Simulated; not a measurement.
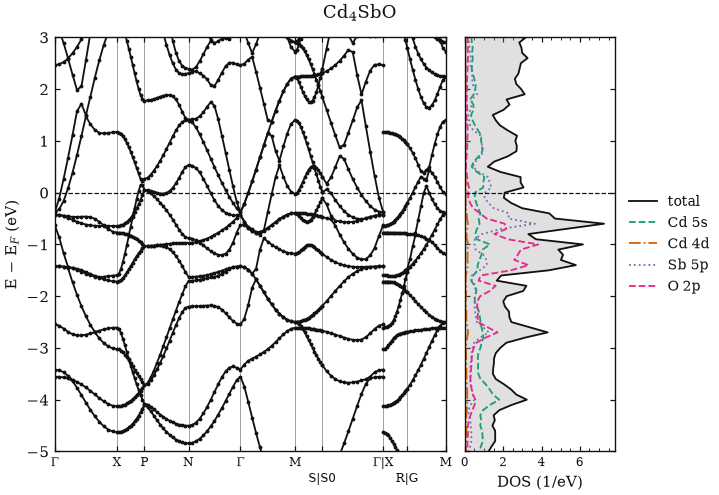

Band structure and density of states. Energies are counted from the Fermi level. The partial curves are projected on Löwdin-orthogonalised atomic shells; they sum to less than the total at higher energies, where shells without a projector contribute.

The input:

```
crystal:
  lattice:
    - [-2.9676554481, 2.9676554481, 4.7924753955]
    - [2.9676554481, -2.9676554481, 4.7924753955]
    - [2.9676554481, 2.9676554481, -4.7924753955]
  atoms:
    - { symbol: Cd, position: [0.75, 0.25, 0.5] }
    - { symbol: Cd, position: [0.25, 0.75, 0.5] }
    - { symbol: Cd, position: [0.7911733826, 0.7911733826, 0.0] }
    - { symbol: Cd, position: [0.2088266174, 0.2088266174, 0.0] }
    - { symbol: Sb, position: [0.5, 0.5, 0.0] }
    - { symbol: O, position: [0.0, 0.0, 0.0] }
basis:
  ecutwfc: 420
kpoints:
  mp_grid: { grid: [10, 10, 10] }
  band_path:
    path:
      - [[0.0, 0.0, 0.0], [0.0, 0.0, 0.5], [0.25, 0.25, 0.25], [0.0, 0.5, 0.0], [0.0, 0.0, 0.0], [0.5, 0.5, -0.5], [0.34586215, 0.65413785, -0.34586215]]
      - [[-0.34586215, 0.34586215, 0.34586215], [0.0, 0.0, 0.0]]
      - [[0.0, 0.0, 0.5], [-0.19172431, 0.19172431, 0.5]]
      - [[0.5, 0.5, -0.19172431], [0.5, 0.5, -0.5]]
    npoints: 14
hamiltonian:
  xc: pbe
scf:
  occupations: { method: gaussian, width: 0.1 }
  n_extra_bands: 15
output:
  forces: true
  stress: true
  eigenvalues: true
  populations: true
  dos: { projected: true, de: 0.02, nscf_kmesh: { grid: [12, 12, 12] } }
  bader: true
  write_density: true
  write_potential: true
  elf: true
  volumetric_format: npy
```

Command:
```bash
dft run input.yaml --threads 1 --pin off --max-ram 2560MiB --backend cpu --events-out ev --progress --plain --runs-dir out
```

Question: Is there a gap at the Fermi level?

Answer: A metal: 4 bands cross the Fermi level along this path.

Question: Which levels at N lie nearest to the Fermi level?

Answer: At N the nearest levels lie 0.88 eV below and 0.54 eV above the Fermi level.

Question: What is the density of states at the Fermi level?

Answer: The density of states at the Fermi level is about 2.5 per eV and cell (mean within 0.25 eV), or 0.42 per atom.

Question: Where is the tallest peak in the window, and which states make it?

Answer: The tallest peak in the window is at −0.6 eV; by projected weight it is Sb 5p (45 %), O 2p (35 %) and Cd 5s (15 %).

The structure is an invented one, so it need not be a known or stable phase. The electron count is odd and the run has no spin polarisation, so a magnetic state may lie lower.

Run time: the PBE single point behind this (6 atoms in its input) took 3.3 min of wall time on one thread of Intel Xeon at 2.7 GHz, with a peak memory of 1.4 GiB. The host was shared, so the time is rough. The program was a development build.
